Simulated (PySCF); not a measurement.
## Electronic structure of C₄H₅FGaN in real space

```yaml
atoms:
  - { symbol: C, position_ang: [3.0962, 0.2533, 1.7881] }
  - { symbol: C, position_ang: [2.4888, 0.1106, 0.7547] }
  - { symbol: Ga, position_ang: [1.5764, -0.0481, -0.9628] }
  - { symbol: F, position_ang: [0.9429, 1.4647, -1.5999] }
  - { symbol: N, position_ang: [-0.3508, -0.6583, -0.3407] }
  - { symbol: C, position_ang: [-1.4052, -0.2240, -0.2132] }
  - { symbol: C, position_ang: [-2.7208, 0.2918, -0.0564] }
  - { symbol: H, position_ang: [3.6196, 0.3611, 2.6982] }
  - { symbol: H, position_ang: [1.9162, -1.0747, -2.0366] }
  - { symbol: H, position_ang: [-2.8720, 0.6003, 0.9781] }
  - { symbol: H, position_ang: [-3.4549, -0.4683, -0.3234] }
  - { symbol: H, position_ang: [-2.8351, 1.1558, -0.7122] }
```

Geometry: GFN2-xTB.

These are results of PBE0/def2-SVPD, SCF density, gas phase in PySCF, not measurements.

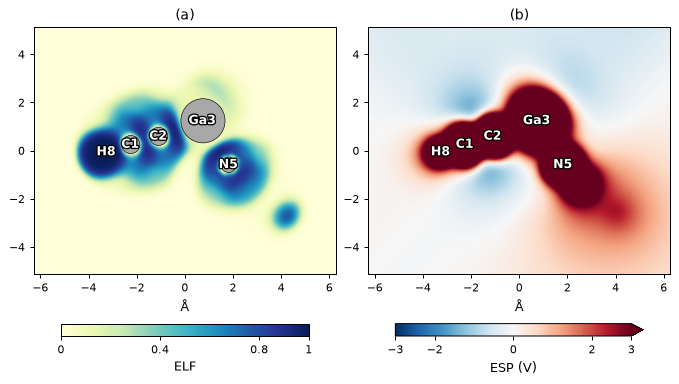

Figure 1. (a) ELF; (b) electrostatic potential on the plane of atoms C2, Ga3 and N5. Grey discs cover the atomic cores in the ELF map.

What do the fields say about this system?

The section cuts through C, Ga, N and H sites.
C–C (1.21 Å): the ELF peaks at about 0.85 between the atoms: a multiple bond.
C–Ga (1.95 Å): the ELF peaks at about 0.95 in the valence shell of C, 0.7 Å from its nucleus, and is about 0.50 at the midpoint.
Ga–N (2.12 Å): the ELF peaks at about 0.95 in the valence shell of N, 0.6 Å from its nucleus, and is about 0.20 at the midpoint.
C–H (1.06 Å): the ELF climbs to about 1 towards the hydrogen, as it does in any bond to H (a covalent bond by its length).
In this plane, outside the dense part of the molecule, the potential is most negative (−1.4 V) near C1.

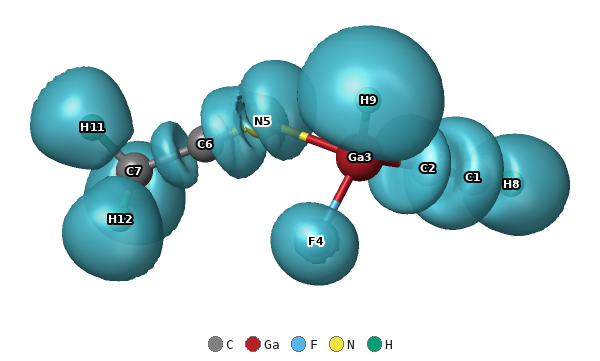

Figure 2. Isosurface of the electron localisation function at 0.75 (cyan), seen from one side. Only the valence region is drawn (cores and ρ < 0.01 e/Å³ removed).

What do the ELF domains correspond to?

The surface consists of two regions between bonded C–C atoms (shared pairs), five regions around hydrogen nuclei, one lobe of the valence shell of C pointing towards Ga (polar bonds), one region on N in which the atom's valence shell and bonds are merged and one region wrapped around F (its valence shell).


C–N (1.15 Å): the ELF peaks at about 0.85 between the atoms (a short, multiple covalent bond).

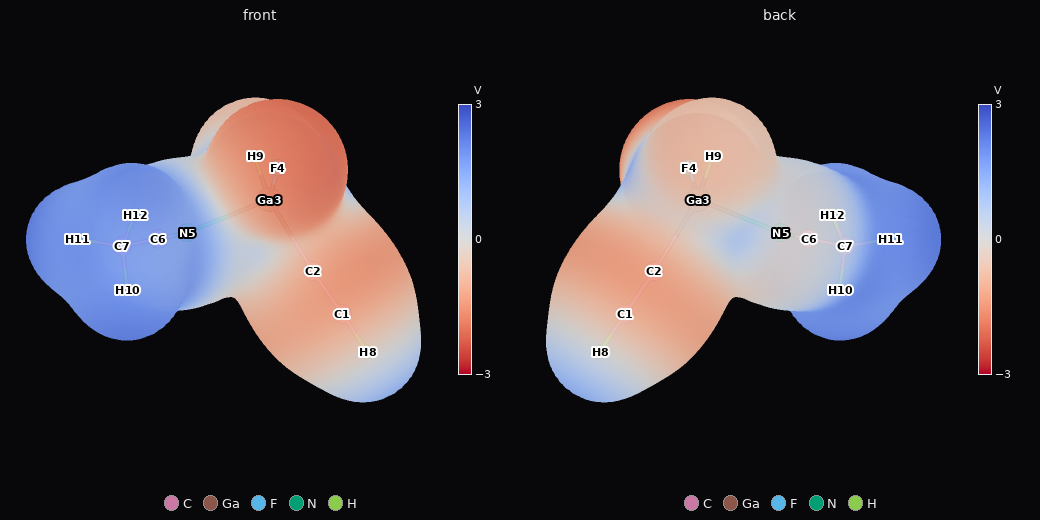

Figure 3. The electrostatic potential painted on the density surface at 0.002 e/bohr³, seen from the front and from behind; the colour scale runs from red (negative) to blue (positive).

Describe the electrostatic potential map.

The most negative region (about −2.0 V) lies over F4, the most positive (about +2.2 V) over H10 and H11.

What dipole moment does the calculation give?

Its dipole moment is 7.04 D.

Run time: the TDDFT PBE0/def2-SVPD run behind this (12 atoms in its input) needed 68 s of wall time on one thread of Arm Neoverse N1, with a peak memory of 0.82 GiB. The host was shared, so the time is rough.
